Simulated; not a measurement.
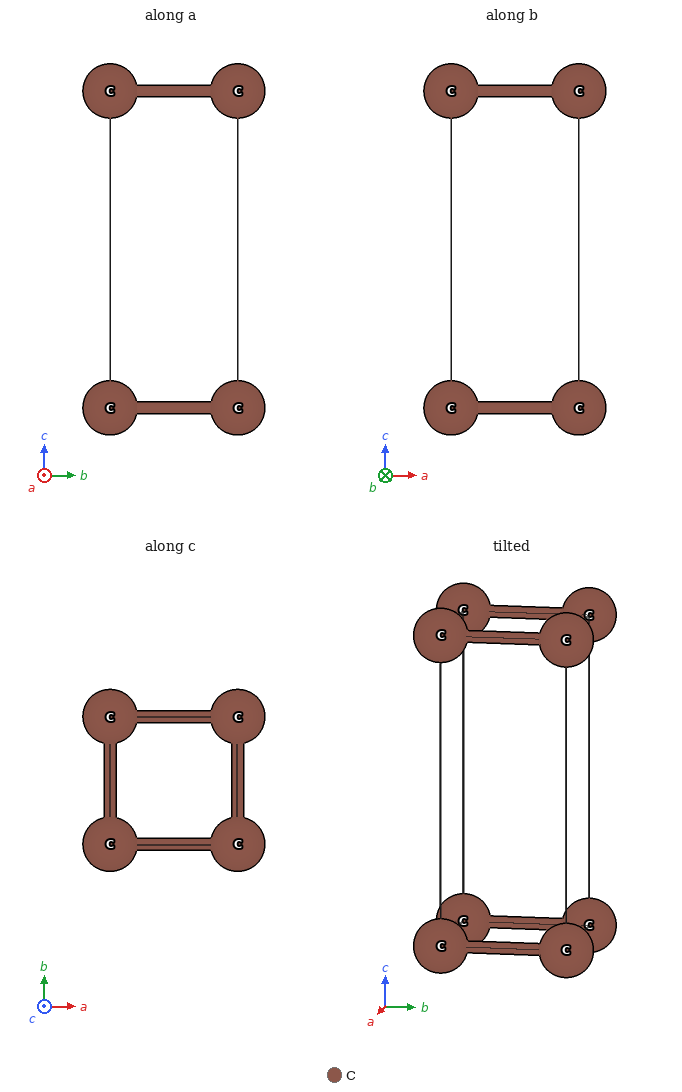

Shown here is a ball-and-stick view of the crystal, taken along the a axis, along the b axis, along the c axis and slightly off an axis. The conventional unit cell is outlined; an atom on or near a face, edge or corner is repeated at each equivalent position.

Lattice parameters: a = 1.625 Å, b = 1.625 Å, c = 4.034 Å, α = 90.00°, β = 90.00°, γ = 90.00°.

**Transcribe the picture into a table of Wyckoff sites.**

Space group P4/mmm (No. 123).
```csv
atom,site,x,y,z
C,1a,0.0000,0.0000,0.0000
```

Origin of the cell: a random cell made by a generator, so it need not be a real form of the element. Earlier steps of the study, as a rule a relaxation of our own, may have changed the cell and positions, so they can lie some per cent off the listed ones. The program was used for an electronic-structure calculation on it.

The PBE single point behind this took 47 s on one thread of Intel Xeon at 2.5 GHz (Skylake/Cascade Lake), with a peak memory of 0.44 GiB. The host was shared, so the time is rough. The program was a development build.
